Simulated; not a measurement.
**Simulated STM of antimonene, 3 layers, AA'**

Aim: Tersoff-Hamann images and vacuum spectra of antimonene, 3 layers, AA'.

Program: an electronic-structure code. Level of theory: plane-wave DFT, r2SCAN-D4, built-in PAW, in the first sound run; inputs show where later runs differ. Results are calculated unless marked as measured.

## 1. The starting structure

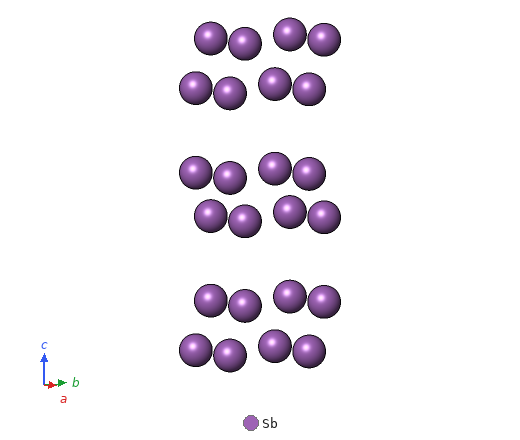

The cell as given, from the side, with the c axis up (antimony purple). 2×2×1 cells are drawn.

The cell holds 6 atoms: 6 Sb. Cell: a = 4.120 Å, b = 4.120 Å, c = 52.950 Å, α = 90.0°, β = 90.0°, γ = 120.0°. Vacuum lies along c.

Coordinates:

```cif
data_structure
_symmetry_space_group_name_H-M 'P 1'
_symmetry_Int_Tables_number 1
_cell_length_a 4.1200
_cell_length_b 4.1200
_cell_length_c 52.9500
_cell_angle_alpha 90.000
_cell_angle_beta 90.000
_cell_angle_gamma 120.000
_cell_volume 778.38
loop_
_atom_site_label
_atom_site_type_symbol
_atom_site_fract_x
_atom_site_fract_y
_atom_site_fract_z
_atom_site_occupancy
Sb1 Sb 0.66667 0.33333 0.39660 1
Sb2 Sb 0.33333 0.66667 0.42776 1
Sb3 Sb 0.33333 0.66667 0.48442 1
Sb4 Sb 0.66667 0.33333 0.51558 1
Sb5 Sb 0.66667 0.33333 0.57224 1
Sb6 Sb 0.33333 0.66667 0.60340 1
```

## 2. Relaxation

The starting cell is a guess, so the in-plane lattice and the atoms are relaxed first, with the slab cut off from its images along the normal.

File input.yaml:

```yaml
crystal:
  lattice:
    - [4.12, 0.0, 0.0]
    - [-2.06, 3.5680246636, 0.0]
    - [0.0, 0.0, 52.9500000009]
  atoms:
    - { symbol: Sb, position: [0.6666666667, 0.3333333333, 0.3966005666] }
    - { symbol: Sb, position: [0.3333333333, 0.6666666667, 0.4277620397] }
    - { symbol: Sb, position: [0.3333333333, 0.6666666667, 0.4844192635] }
    - { symbol: Sb, position: [0.6666666667, 0.3333333333, 0.5155807365] }
    - { symbol: Sb, position: [0.6666666667, 0.3333333333, 0.5722379603] }
    - { symbol: Sb, position: [0.3333333333, 0.6666666667, 0.6033994334] }
  periodic: [true, true, false]
kpoints:
  mp_grid: { grid: [8, 8, 1] }
hamiltonian:
  xc: r2scan
  dispersion: d4
scf:
  occupations: { method: fermi_dirac, width: 0.05 }
  convergence: { dr2_threshold: 1.0e-09 }
relax:
  f_tol: 0.015
  max_steps: 90
  cell: {}
output:
  write_potential: true
  write_density: true
  volumetric_format: npy
```

The run is started by

```bash
$ dft run input.yaml --threads 4 --pin off --max-ram 6144MiB --backend cpu --events-out ev --progress --plain --runs-dir out
```

Numbers of over 12 decimals in the logs are rounded to 6 here.

Log:

```text
Warning: relax.cell: scf.convergence.dr2_threshold = 1e-9 eV is looser than the 1.36704621223e-10 eV advised for a relaxation that steers and ends on the stress (1e-10 eV for each atom of the cell: 6, times the square of relax.cell.stress_2d_tol = 0.05 N/m over 20.9 Å (the atoms' height at the walk's start and 5 Å past either face), 2.387e-2 GPa, over a crystal's default 0.05). What an SCF threshold leaves in a stress goes as its square root, and in the free energy as the threshold itself, and one threshold admits the most on a small cell: [figures from the program's tests cut] Set scf.convergence.dr2_threshold to 1.36704621223e-10 eV or tighter. [rest of the remark cut]
Engine: dft, aarch64-unknown-linux-gnu
Pseudopotentials: kind: paw
Pseudopotential: Sb, paw, valence charge 15, recommended cutoff 500 eV (meta_gga), Sb.paw
Functional definition: r2SCAN
  parameter k0 = 0.174
  parameter k1 = 0.065
  parameter a1 = 4.9479
  exchange = r2scan_x(k0 = k0, k1 = k1, a1 = a1)
  correlation = r2scan_c
Crystal: 6 atoms, lattice volume = 778.379 Å³
Basis set: ecut = 500 eV, 19819 PW (Γ), exchange–correlation on 128×128×1600 points (64 copies of the dense FFT grid, shifted against one another)
Bands: 54, of which v1, the nominal top of the filled ones, is band 45 counted from 1 (44 counted from 0)
Symmetry: 12 space group operations
Space group: P-3m1 (ITA 164), of the structure as read, at distance tolerance 9.2e-5 Å
k-points: 10 of 64
Non-local potential: Sb, projectors of the file, l = 0: 2, l = 1: 2, l = 2: 2, l = 3: 2
PAW form: soft (Blöchl's): semilocal exchange-correlation on the pseudo side does not see the compensation charge
PAW frozen core: Sb, regenerated for the run's functional (the file was generated under x = pbe(κ = 0.804, μ = 0.219515), c = pbe(β = 0.066725))
PAW one-centre angular grid: Sb, 590 points (default); XC on 160 Gauss nodes
Initial density: superposition of atomic densities (neutral atoms: chi_scale 0, normalization atom), corrected by the library's trained network
Initial wavefunctions: pseudopotential atomic-orbital guess
Functional: x = r2scan, c = r2scan; τ floored in thin density (d = 2e-4 eV/Å³)
SCF iter   1: F=—  HF=-38994.109125 eV  |F-HF|=—  |Δ(HF+E_count)|=         —  Δρ=2.63e-3  dr2=3.00e-1  dr2_τ=7.03e-3  ethr=1.77e-3  ⟨swp⟩=15.4  Hψ=3304  notcnv=0  defer=6
preconditioner: auto → LDOS  [insulator: Δε(μ)=0.221 eV  Ē_g=7.886 eV  σ=0.050 eV  W_gap=0.75  n_scr=110 (ndim 8)  ℏωp=7.3 eV  f_vac=0.717  D(μ)=1.20/eV (n_scr^D=8)  ε∞_Penn≈1.9  β→1.0]
SCF iter   2: F=—  HF=-38994.133457 eV  |F-HF|=—  |Δ(HF+E_count)|=   2.43e-2  Δρ=1.37e-3  dr2=2.43e-1  dr2_τ=6.98e-4  ethr=3.34e-4  ⟨swp⟩=4.3  Hψ=994  notcnv=0  defer=18
SCF iter   3: F=—  HF=-38994.114279 eV  |F-HF|=—  |Δ(HF+E_count)|=   1.92e-2  Δρ=3.22e-4  dr2=7.65e-3  dr2_τ=3.34e-5  ethr=2.70e-4  ⟨swp⟩=3.2  Hψ=707  notcnv=0  defer=18
SCF iter   4: F=—  HF=-38994.114306 eV  |F-HF|=—  |Δ(HF+E_count)|=   2.71e-5  Δρ=1.84e-4  dr2=5.46e-4  dr2_τ=1.18e-5  ethr=8.49e-6  ⟨swp⟩=3.4  Hψ=898  notcnv=0  defer=18
SCF iter   5: F=—  HF=-38994.114186 eV  |F-HF|=—  |Δ(HF+E_count)|=   1.21e-4  Δρ=4.72e-5  dr2=1.67e-5  dr2_τ=4.22e-7  ethr=6.06e-7  ⟨swp⟩=3.2  Hψ=993  notcnv=0  defer=18
SCF iter   6: F=—  HF=-38994.114208 eV  |F-HF|=—  |Δ(HF+E_count)|=   2.26e-5  Δρ=1.95e-5  dr2=6.65e-6  dr2_τ=1.46e-7  ethr=1.86e-8  ⟨swp⟩=3.0  Hψ=1137  notcnv=0  defer=18
SCF iter   7: F=—  HF=-38994.114255 eV  |F-HF|=—  |Δ(HF+E_count)|=   4.72e-5  Δρ=5.17e-6  dr2=2.44e-7  dr2_τ=5.77e-9  ethr=7.39e-9  ⟨swp⟩=2.8  Hψ=1053  notcnv=0  defer=18
SCF iter   8: F=—  HF=-38994.114255 eV  |F-HF|=—  |Δ(HF+E_count)|=   1.45e-7  Δρ=1.64e-6  dr2=4.16e-8  dr2_τ=1.27e-9  ethr=2.71e-10  ⟨swp⟩=3.0  Hψ=1134  notcnv=0  defer=18
SCF iter   9: F=—  HF=-38994.114255 eV  |F-HF|=—  |Δ(HF+E_count)|=  1.02e-10  Δρ=4.09e-7  dr2=2.58e-9  dr2_τ=9.80e-11  ethr=4.63e-11  ⟨swp⟩=2.9  Hψ=1025  notcnv=0  defer=18
SCF iter  10: F=-38994.114255 eV  HF=-38994.114255 eV  |F-HF|=7.57e-10  |Δ(HF+E_count)|=  2.18e-11  Δρ=1.48e-7  dr2=2.50e-10  dr2_τ=1.33e-11  ethr=1.11e-12  ⟨swp⟩=12.6  Hψ=4043  notcnv=0
SCF 1 converged in 10 iterations: F = -38994.114255 eV  dr2 = 2.50e-10
  greatest PAW one-centre occupation: 0.994 electrons in one spin orbital (limit 2), on the Sb atom at site 3 (counted from 0), in its partial waves of l = 2
relax step   1: F+E_penalty+E_count = -38994.11425548 eV  Δ(F+E_penalty+E_count) = +0.000e0 eV  max|allowed force component| = 1.054e0 eV/Å  Δτ_max = 0.0000 Å  P = +0.259 N/m  Ω = 778.379 Å³  fix = [c, alpha, beta]  reactions: c +0.000 N/m  (10 SCF iters, accepted)
Crystal: 6 atoms, lattice volume = 786.611 Å³
Basis set: ecut = 500 eV, 19915 PW (Γ), exchange–correlation on 128×128×1600 points (64 copies of the dense FFT grid, shifted against one another)
Initial density: handed on by an earlier stage of this run
Initial wavefunctions: those handed on with the density
iter 1 solved again at ethr=1.92e-4 eV; its pass at ethr=3.10e-3 eV (dr2=1.73e-1 eV) is discarded
SCF iter   1: F=—  HF=-38993.229773 eV  |F-HF|=—  |Δ(HF+E_count)|=         —  Δρ=3.10e-3  dr2=1.73e-1  dr2_τ=1.28e0  ethr=1.92e-4  ⟨swp⟩=3.1  Hψ=3367  notcnv=0
preconditioner: auto → LDOS  [metal: Δε(μ)=0.051 eV  Ē_g=7.913 eV  σ=0.050 eV  W_gap=0.24  n_scr=110 (ndim 8)  ℏωp=7.3 eV  f_vac=0.714  D(μ)=2.08/eV (n_scr^D=10)  β→1.0]
SCF iter   2: F=—  HF=-38994.397116 eV  |F-HF|=—  |Δ(HF+E_count)|=    1.17e0  Δρ=2.90e-3  dr2=2.68e-1  dr2_τ=2.73e-3  ethr=1.92e-4  ⟨swp⟩=5.1  Hψ=1427  notcnv=0  defer=3
SCF iter   3: F=—  HF=-38994.355287 eV  |F-HF|=—  |Δ(HF+E_count)|=   4.18e-2  Δρ=1.19e-3  dr2=1.86e-2  dr2_τ=6.74e-5  ethr=1.92e-4  ⟨swp⟩=4.5  Hψ=1279  notcnv=0  defer=7
SCF iter   4: F=—  HF=-38994.353465 eV  |F-HF|=—  |Δ(HF+E_count)|=   1.82e-3  Δρ=4.41e-4  dr2=4.65e-3  dr2_τ=5.81e-5  ethr=2.07e-5  ⟨swp⟩=3.1  Hψ=1147  notcnv=0  defer=7
SCF iter   5: F=—  HF=-38994.352951 eV  |F-HF|=—  |Δ(HF+E_count)|=   5.13e-4  Δρ=1.86e-4  dr2=1.16e-3  dr2_τ=8.53e-6  ethr=5.17e-6  ⟨swp⟩=3.7  Hψ=1154  notcnv=0  defer=7
SCF iter   6: F=—  HF=-38994.352849 eV  |F-HF|=—  |Δ(HF+E_count)|=   1.02e-4  Δρ=6.83e-5  dr2=1.15e-4  dr2_τ=1.32e-6  ethr=1.29e-6  ⟨swp⟩=2.0  Hψ=610  notcnv=0  defer=7
SCF iter   7: F=—  HF=-38994.352835 eV  |F-HF|=—  |Δ(HF+E_count)|=   1.39e-5  Δρ=2.66e-5  dr2=1.31e-5  dr2_τ=2.09e-7  ethr=1.28e-7  ⟨swp⟩=3.0  Hψ=1128  notcnv=0  defer=7
SCF iter   8: F=—  HF=-38994.352835 eV  |F-HF|=—  |Δ(HF+E_count)|=   3.06e-7  Δρ=4.83e-6  dr2=3.73e-7  dr2_τ=1.88e-8  ethr=1.45e-8  ⟨swp⟩=3.0  Hψ=1107  notcnv=0  defer=7
[...]
relax step   8: F+E_penalty+E_count = -38994.93810075 eV  Δ(F+E_penalty+E_count) = -1.616e-2 eV  max|allowed force component| = 1.305e-2 eV/Å  Δτ_max = 0.1622 Å  P = +0.003 N/m  Ω = 765.067 Å³  energy of the carried Pulay correction = +1.424e-4 eV  fix = [c, alpha, beta]  reactions: c +0.000 N/m  (10 SCF iters, accepted)
relax step   9: F+E_penalty+E_count = -38994.93993312 eV  Δ(F+E_penalty+E_count) = -1.832e-3 eV  max|allowed force component| = 2.596e-2 eV/Å  Δτ_max = 0.0723 Å  P = -0.079 N/m  Ω = 764.761 Å³  energy of the carried Pulay correction = +1.457e-4 eV  fix = [c, alpha, beta]  reactions: c -0.000 N/m  (10 SCF iters, accepted)
relax step  10: F+E_penalty+E_count = -38994.94013341 eV  Δ(F+E_penalty+E_count) = -2.003e-4 eV  max|allowed force component| = 2.382e-2 eV/Å  Δτ_max = 0.0376 Å  P = +0.020 N/m  Ω = 764.676 Å³  energy of the carried Pulay correction = +1.466e-4 eV  fix = [c, alpha, beta]  reactions: c +0.000 N/m  (10 SCF iters, accepted)
relax step  11: F+E_penalty+E_count = -38994.94023123 eV  Δ(F+E_penalty+E_count) = -9.782e-5 eV  max|allowed force component| = 3.401e-4 eV/Å  Δτ_max = 0.0030 Å  P = +0.017 N/m  Ω = 764.094 Å³  energy of the carried Pulay correction = +1.529e-4 eV  fix = [c, alpha, beta]  reactions: c +0.000 N/m  (7 SCF iters, accepted)
Basis set: ecut = 500 eV, 19507 PW (Γ), exchange–correlation on 120×120×1600 points (64 copies of the dense FFT grid, shifted against one another)
Initial wavefunctions: pseudopotential atomic-orbital guess (no wavefunctions were taken with the density)
iter 1 solved again at ethr=5.90e-7 eV; its pass at ethr=3.10e-3 eV (dr2=5.31e-4 eV) is discarded
SCF iter   1: F=—  HF=-38994.940043 eV  |F-HF|=—  |Δ(HF+E_count)|=         —  Δρ=2.68e-6  dr2=1.94e-8  dr2_τ=9.04e-8  ethr=5.90e-7  ⟨swp⟩=5.0  Hψ=4940  notcnv=0
eigensolver tolerance schedule: the retry pair's looser diagonalisation over-reported the residual by 27435.11 of it (diagonalisation noise at an unbounded share of the residual, at the tolerance the schedule requests for it); recorded, not acted on — ethr = c·dr2/N_el stays at c = 1.0e-1
preconditioner: auto → Resta (q_TF=auto, 1.910 Å⁻¹)  ε∞=1.9  [insulator: Δε(μ)=1.231 eV  Ē_g=7.764 eV  σ=0.050 eV  W_gap=1.00  n_scr=98 (ndim 8)  ℏωp=7.4 eV  f_vac=0.675  D(μ)=0.00/eV (n_scr^D=0)  ε∞_Penn≈1.9  vacuum switching on, ρ_ref=4.4e-3 e/Å³]
SCF iter   2: F=—  HF=-38994.940095 eV  |F-HF|=—  |Δ(HF+E_count)|=   5.17e-5  Δρ=1.69e-6  dr2=1.03e-8  dr2_τ=2.25e-9  ethr=2.15e-11  ⟨swp⟩=6.0  Hψ=2101  notcnv=0
SCF iter   3: F=—  HF=-38994.940095 eV  |F-HF|=—  |Δ(HF+E_count)|=   1.45e-8  Δρ=1.02e-6  dr2=2.37e-9  dr2_τ=4.80e-10  ethr=1.14e-11  ⟨swp⟩=3.0  Hψ=1097  notcnv=0
SCF iter   4: F=—  HF=-38994.940095 eV  |F-HF|=—  |Δ(HF+E_count)|=   1.37e-8  Δρ=2.64e-7  dr2=5.23e-9  dr2_τ=3.12e-11  ethr=1.11e-12  ⟨swp⟩=16.4  Hψ=4320  notcnv=0
SCF iter   5: F=-38994.940095 eV  HF=-38994.940095 eV  |F-HF|=6.55e-11  |Δ(HF+E_count)|=  2.69e-10  Δρ=1.41e-7  dr2=1.84e-10  dr2_τ=1.68e-11  ethr=1.11e-12  ⟨swp⟩=8.0  Hψ=2989  notcnv=0
SCF 12 converged in 5 iterations: F = -38994.940095 eV  dr2 = 1.84e-10
relax step  12: F+E_penalty+E_count = -38994.94009486 eV  Δ(F+E_penalty+E_count) = +1.364e-4 eV  max|allowed force component| = 4.085e-4 eV/Å  Δτ_max = 0.0000 Å  P = +0.016 N/m  Ω = 764.094 Å³  fix = [c, alpha, beta]  reactions: c +0.000 N/m  stress off target by 1.57e-2 N/m on what of the cell is left free  SCF on the basis re-selected at this cell (its energy is not comparable with the rows above)  (5 SCF iters)
basis re-selected at this cell: Δ(F+E_penalty+E_count) = +1.364e-4 eV, ΔP = -0.002 N/m vs the last step (what re-selecting the basis moved, of the pressure what is left beyond the Pulay correction that the steps carried, after the strain that the cell walked since its last selection, with what the two solves' SCF thresholds leave and, on support functions, any second-order correction that the steps lacked; it is no measure of the basis error at this ecutwfc). The dense FFT grid was sized anew with the basis: this SCF ran on 30×30×400 points, the steps before it on 32×32×400, so part of this shift can come from that change (see relax.cell in the input reference). [rest of the remark cut]
WARN: The output density's exchange-correlation potential varies sharply where the density is thin. Do not read a vacuum level from v_tot or v_xc, or from such a field of the output density. On a cell that repeats whose density bears no net charge and no dipole along the vacuum's axis use v_es (v_loc + v_h of the components); under efield.dipole_correction with no amplitude use v_es + v_field, which holds any externa [...]
SCF converged after 5 iterations
Free energy (F): -38994.940095 eV
Harris-Foulkes:  -38994.940095 eV  (|F-HF|=6.55e-11)
Internal energy: -38994.940093 eV  (E = F + TS)
E sigma→0 (E₀):  -38994.940094 eV
Entropy (-TS):   -0.000002 eV (-0.000 meV/atom)
Fermi energy:    -4.381653 eV
--- Per-component energies (eV) ---
  E_band       = -2346.825872
  E_kinetic    = 1234.622707
  E_local      = -394172.334274  (includes V_loc(G=0)·N_el)
  E_nonlocal   = 2177.741109
  E_hartree    = 196011.866180
  E_xc         = -760.751091
  E_vxc        = -612.711296  (∫ρ·V_xc dr)
  E_paw        = -27611.254920  (= ΣΔE_a)
  E_vpaw       = -3040.290939  (= ΣTr[D̂ρ^β])
  E_aug_tail   = -0.000004  (compensation charges beyond the density's cutoff)
  E_vtau       = 42.409384  (kinetic-family band-sum trace: ∫τ·v_τ [+ j·A + Jᵃ·Aᵃ] dr)
  E_ewald      = 184122.754834
  E_disp       = -0.620856  (pairwise vdW)
  E_core_change = 3.036222  (= ΣΔE_core)
  E_smearing   = -0.000002  (= −TS)
  E_closure    = 0.000000  (closes the sum)
  Σ components = -38994.940095   (vs F -38994.940095, Δ=0.00e0)
--- Forces (eV/Å), atoms counted from 1 ---
  atom   1  Sb    -0.00000000     0.00000000     0.00021799
  atom   2  Sb     0.00000000    -0.00000000    -0.00018995
  atom   3  Sb     0.00000000    -0.00000000    -0.00040847
  atom   4  Sb    -0.00000000     0.00000000     0.00040847
  atom   5  Sb    -0.00000000     0.00000000     0.00018995
  atom   6  Sb     0.00000000    -0.00000000    -0.00021799
  max |Σ_I F_I| component: 4.16e-17 eV/Å
--- 2D stress c σ (N/m, compression-positive) ---
        0.015747      -0.000000      -0.000000
       -0.000000       0.015747      -0.000000
       -0.000000      -0.000000       0.000000
  P = ½ c Tr σ = 0.0157 N/m
--- Band table (eV; the first three rows and the last of 10) ---
  k-point 0: bands = [... 41 lower, -5.0846, -5.0661, -5.0661, -5.0558, -3.1768, -2.9187, -2.7376, -2.0990, ... 5 higher]
  k-point 1: bands = [... 41 lower, -5.4823, -5.4597, -5.4411, -5.0103, -2.8552, -2.7248, -2.6055, -1.8046, ... 5 higher]
  k-point 2: bands = [... 41 lower, -6.0925, -6.0693, -5.6288, -5.1926, -3.6675, -3.4387, -3.1786, -1.4163, ... 5 higher]
  k-point 9: bands = [... 41 lower, -7.0898, -6.9170, -6.6750, -6.4755, -3.4687, -3.2183, -2.9775, -1.8331, ... 5 higher]
  the weakly bound empty levels are not read free of the cell's end (no_gap_told)
--- Relaxed structure (11 steps of the walk, 11 accepted, 1 SCFs on fresh bases) ---
  F+E_penalty+E_count = -38994.94009486 eV   max|allowed force component| = 4.085e-4 eV/Å   (the final SCF, on the basis selected at the relaxed cell)
  cell:  # Å, volume = 764.0936 Å³
    - [4.082019, 0.0, 0]
    - [-2.041009, 3.535132, 0]
    - [0, 0, 52.9500000009]
  atoms:
    - { symbol: Sb, position: [0.666667, 0.333333, 0.371943] }
    - { symbol: Sb, position: [0.333333, 0.666667, 0.402528] }
    - { symbol: Sb, position: [0.333333, 0.666667, 0.484699] }
    - { symbol: Sb, position: [0.666667, 0.333333, 0.515301] }
    - { symbol: Sb, position: [0.666667, 0.333333, 0.597472] }
    - { symbol: Sb, position: [0.333333, 0.666667, 0.628057] }
```

It took 3.9 min on 4 threads of Arm Neoverse V1, shared host; peak memory 3 GiB; 15 min of CPU time.

Relaxation path:

| step | energy less that of the first step (eV) | largest force component (eV/Å) | volume (Å³) |
| --- | --- | --- | --- |
| 1 | 0.0000 | 1.0540 | 778.38 |
| 2 | -0.2386 | 0.6829 | 786.61 |
| 3 | -0.4113 | 0.2802 | 788.58 |
| 4 | -0.5633 | 0.2506 | 788.99 |
| 5 | -0.6878 | 0.1451 | 781.54 |
| 6 | -0.7679 | 0.1537 | 768.16 |
| 7 | -0.8077 | 0.0500 | 759.78 |
| 8 | -0.8238 | 0.0131 | 765.07 |
| 9 | -0.8257 | 0.0260 | 764.76 |
| 10 | -0.8259 | 0.0238 | 764.68 |
| 11 | -0.8260 | 0.0003 | 764.09 |
| 12* | -0.8258 | 0.0004 | 764.09 |

Relaxation steps marked * repeat the geometry before them on a plane-wave basis chosen anew for their cell, so energy and pressure can jump there.

Forces are held to the 12 operations that the run works with; a distortion that breaks them can't arise in this run.

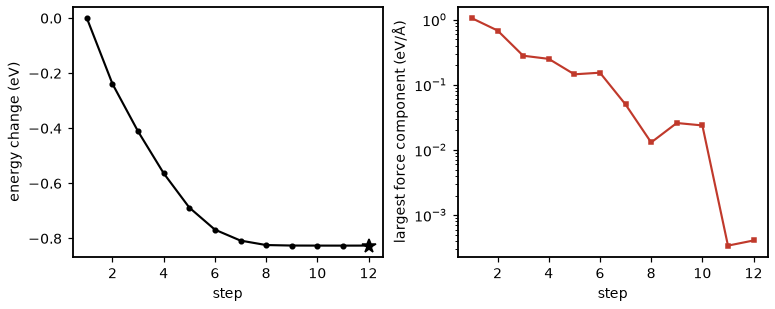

Energy and largest force along the relaxation. Stars mark steps on a basis chosen anew.

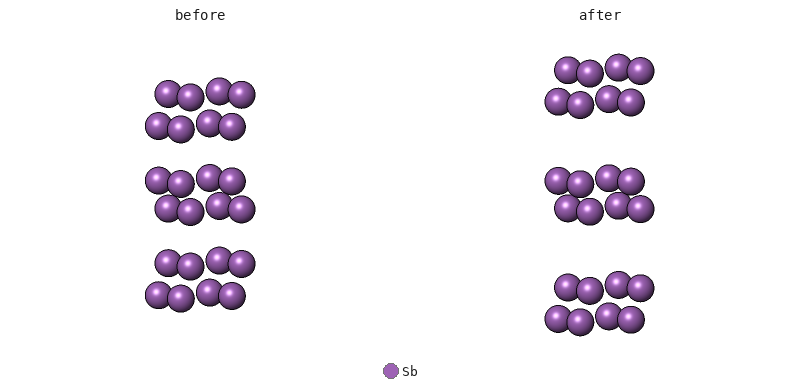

The structure before and after the relaxation, drawn at the same scale.

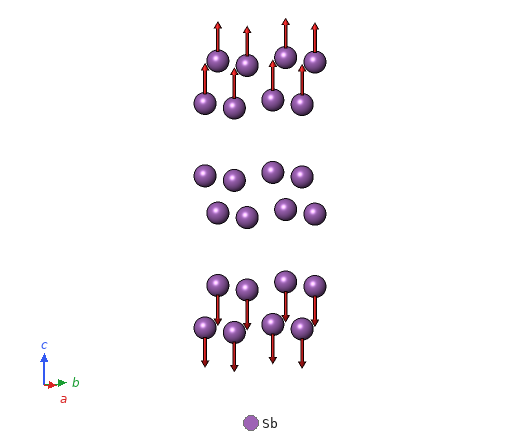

Displacements in the relaxation, scaled, measured against the changing cell; the longest in the cell stands for 1.34 Å. 2×2×1 cells are drawn.

| cell as run | before | after | change |
| --- | --- | --- | --- |
| a (Å) | 4.120 | 4.082 | -0.9 % |
| b (Å) | 4.120 | 4.082 | -0.9 % |

The atoms that moved most (Å, along periodic axes as changes of fractional coordinates times the final cell, across vacuum about the mean position):

| atom | dx | dy | dz | length |
| --- | --- | --- | --- | --- |
| Sb2 | 0.000 | 0.000 | -1.336 | 1.336 |
| Sb5 | 0.000 | 0.000 | 1.336 | 1.336 |
| Sb6 | 0.000 | 0.000 | 1.306 | 1.306 |
| Sb1 | 0.000 | 0.000 | -1.306 | 1.306 |
| Sb4 | 0.000 | 0.000 | -0.015 | 0.015 |
| Sb3 | 0.000 | 0.000 | 0.015 | 0.015 |

The relaxed structure:

```xyz
6
Lattice="4.0820 0.0000 0.0000 -2.0410 3.5351 0.0000 0.0000 0.0000 52.9500" Properties=species:S:1:pos:R:3
Sb    2.0410    1.1784   19.6944
Sb    0.0000    2.3568   21.3139
Sb    0.0000    2.3568   25.6648
Sb    2.0410    1.1784   27.2852
Sb    2.0410    1.1784   31.6361
Sb    0.0000    2.3568   33.2556
```

The lattice constant a goes from 4.120 to 4.082 Å.

(Continued in part 2 of 3.)

[Logs are printed without paths, hosts, clocks, repeated set-up lines and the standing remarks that a program may print on its own settings, such as how far it seeks lower states.]

[Hosts, paths, dates, database ids (printed as entryN), source tags and the programs' standing remarks are cut or masked in the printed files.]
